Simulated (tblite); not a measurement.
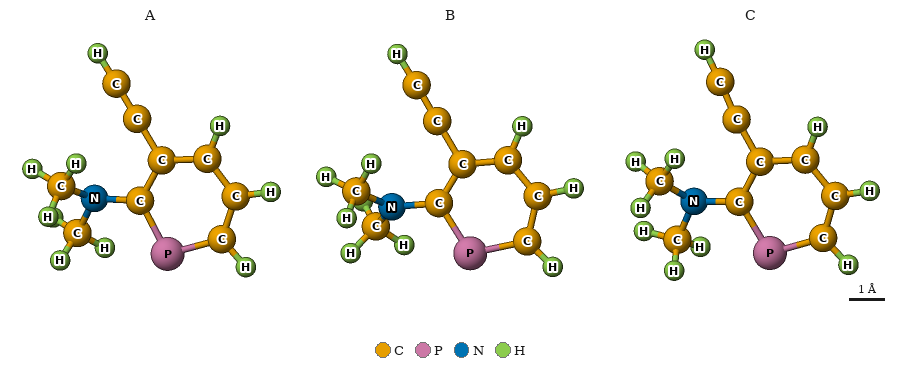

3 geometries from one relaxation of C9H10NP, in shuffled order. A ball-and-stick model, seen at a tilt.

All numbers below come from GFN2-xTB geometry optimisation, gas phase in tblite 0.8.0. 

Order the frames from highest to lowest energy.

B, A, C. They are steps 0, 35, 107, at +89.1 kJ/mol, +8.15 kJ/mol relative to the last. Over 107 geometry steps the energy falls by 89.1 kJ/mol. The atom that moves furthest after the best rigid fit is an H atom (1.18 Å). By element the largest moves are H 1.18 Å, P 0.52 Å, C 0.48 Å, N 0.29 Å. Among the contacts that change: C–C 1.352 → 1.409 Å, C–C 1.472 → 1.420 Å, C–N 1.417 → 1.379 Å, C–N 1.470 → 1.441 Å. Among the angles between lasting bonds that change: C–C–P 115.5° → 126.0°, C–P–C 110.4° → 101.4°, P–C–H 123.8° → 115.1°.
